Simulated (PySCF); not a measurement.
# Excited-state calculation, with input and output: C5H9N

- system: C5H9N, SMILES C=CCCN=C
- method: TDA X3LYP/def2-SVP, vertical, gas phase, core orbitals frozen in the response (PySCF 2.14.0)

The geometry comes from this level: GFN2-xTB. It belongs to a series of runs on one base structure; here: X3LYP/def2-SVP; 12 states, TDA; conv 1e-11.

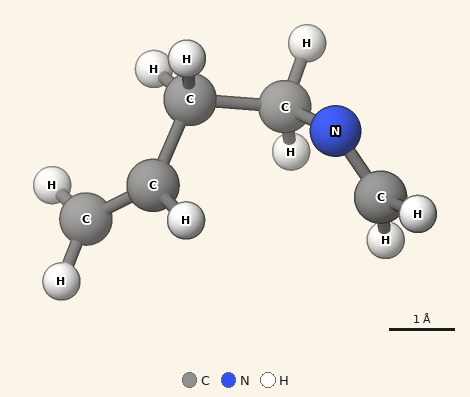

**Figure 1.** The structure as given in the input (ball-and-stick view, seen at a tilt).

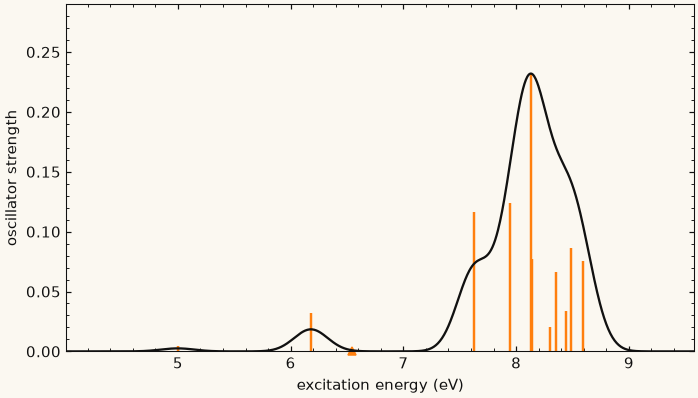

**Figure 2.** Computed excitations as sticks (degenerate states added up, dark ones marked on the axis), with a Gaussian envelope of 0.35 eV full width at half maximum, scaled to the tallest. Of the 12 states the lowest lies at 5.00 eV (f = 0.004); the strongest line is at 8.13 eV, or 152 nm (f = 0.232).

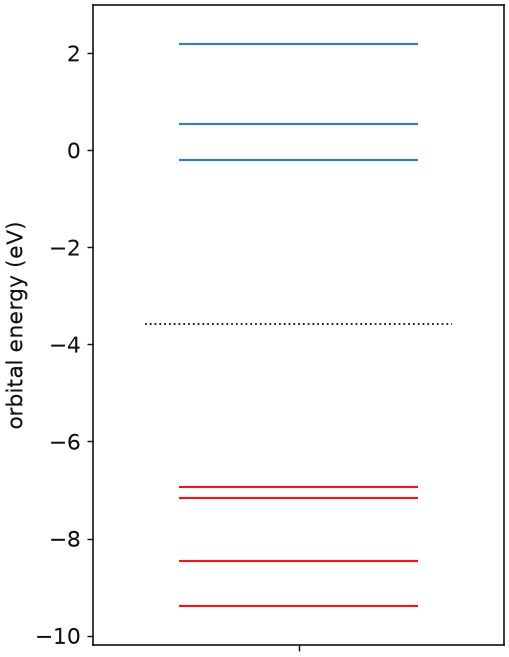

**Figure 3.** Orbital energies near the frontier; the dotted line parts filled from empty levels, and levels within 0.02 eV of each other stand side by side. Highest filled −6.94 eV, lowest empty −0.21 eV, 6.73 eV apart.

The input and output of the run follow.

Input:
```
{"job": {"kind": "uv", "xc": "X3LYP", "basis": "def2-SVP", "nstates": 12, "ntriplets": 2, "tda": true, "scf": {"conv": 1e-11}}, "charge": 0, "multiplicity": 1}
C      2.351642     0.544832    -0.385727
C      1.197313     0.535510     0.253201
C      0.573862    -0.680934     0.858415
C     -0.818809    -0.946335     0.265125
N     -1.729531     0.070063     0.694668
C     -2.346228     0.765097    -0.140561
H      2.941038    -0.350503    -0.503491
H      2.763255     1.444618    -0.810862
H      0.620685     1.445284     0.360555
H      1.207776    -1.552768     0.689266
H      0.456718    -0.531349     1.934282
H     -1.192029    -1.894909     0.663849
H     -0.752392    -1.021363    -0.833599
H     -2.257472     0.651906    -1.228569
H     -3.020241     1.528841     0.219086
```

The first line tells a small driver script what to run in PySCF; the rest is the geometry in Å.

Launched with:
```bash
OMP_NUM_THREADS=1 python <driver script> task.json out
```

Output:
```
final grid: 115384 points
cycle   1  E = -250.2905886460  dE =  5.722e-01  |g| = 3.924e-01  |ddm| = 3.917e+00
cycle   2  E = -250.2616201181  dE =  2.897e-02  |g| = 5.360e-01  |ddm| = 1.080e+00
cycle   3  E = -250.3310031553  dE = -6.938e-02  |g| = 1.321e-01  |ddm| = 6.470e-01
cycle   4  E = -250.3347994250  dE = -3.796e-03  |g| = 3.105e-02  |ddm| = 1.280e-01
cycle   5  E = -250.3350203887  dE = -2.210e-04  |g| = 7.521e-03  |ddm| = 3.402e-02
cycle   6  E = -250.3350317025  dE = -1.131e-05  |g| = 3.846e-03  |ddm| = 1.021e-02
cycle   7  E = -250.3350354886  dE = -3.786e-06  |g| = 6.482e-04  |ddm| = 4.019e-03
cycle   8  E = -250.3350355904  dE = -1.018e-07  |g| = 1.548e-04  |ddm| = 8.178e-04
cycle   9  E = -250.3350355962  dE = -5.797e-09  |g| = 3.516e-05  |ddm| = 1.801e-04
cycle  10  E = -250.3350355965  dE = -2.904e-10  |g| = 8.210e-06  |ddm| = 4.923e-05
cycle  11  E = -250.3350355965  dE = -9.891e-12  |g| = 3.876e-06  |ddm| = 1.390e-05
cycle  12  E = -250.3350355965  dE = -5.627e-12  |g| = 6.202e-07  |ddm| = 4.737e-06
converged SCF energy = -250.3350355965

Static polarisability (au): isotropic 61.062, principal 45.832 60.336 77.017

Singlet excitations
state   eV       nm        f      main configurations
  1   4.9985    248.0   0.00445   H->L 0.98
  2   6.1801    200.6   0.03247   H-1->L 0.96
  3   6.5476    189.4   0.00008   H->L+1 0.98
  4   7.6237    162.6   0.11619   H-2->L+1 0.38, H-2->L 0.33, H-1->L+1 0.12
  5   7.9488    156.0   0.12368   H-3->L 0.35, H-1->L+1 0.23, H-2->L+1 0.15
  6   8.1316    152.5   0.23198   H->L+2 0.44, H-2->L+1 0.10, H-1->L+2 0.10
  7   8.1402    152.3   0.07681   H->L+2 0.32, H-1->L+2 0.16, H-1->L+1 0.15
  8   8.3028    149.3   0.02038   H->L+3 0.31, H->L+2 0.14, H-1->L+2 0.13
  9   8.3540    148.4   0.06594   H->L+3 0.37, H-1->L+2 0.21, H-3->L+1 0.15
 10   8.4445    146.8   0.03365   H-1->L+4 0.85
 11   8.4829    146.2   0.08673   H-5->L 0.30, H-2->L 0.14, H->L+3 0.13
 12   8.5916    144.3   0.07546   H-3->L+1 0.34, H-1->L+3 0.14, H-4->L 0.13

Triplet excitations (Tamm-Dancoff, eV): 4.0725 4.5478
```

Results in brief:

```tsv
quantity	value
outcome	converged
total energy	−250.335036 hartree
HOMO	−6.94 eV
LUMO	−0.21 eV
dipole moment	1.09 D
mean polarisability	61.06 a.u.
lowest singlet excitation	5.00 eV
hardware	1 CPU thread, shared host
wall time	10 s
peak memory	1 GiB
```

Notes:

Settings chosen away from the usual ones: X3LYP/def2-SVP; 12 states, TDA; conv 1e-11.
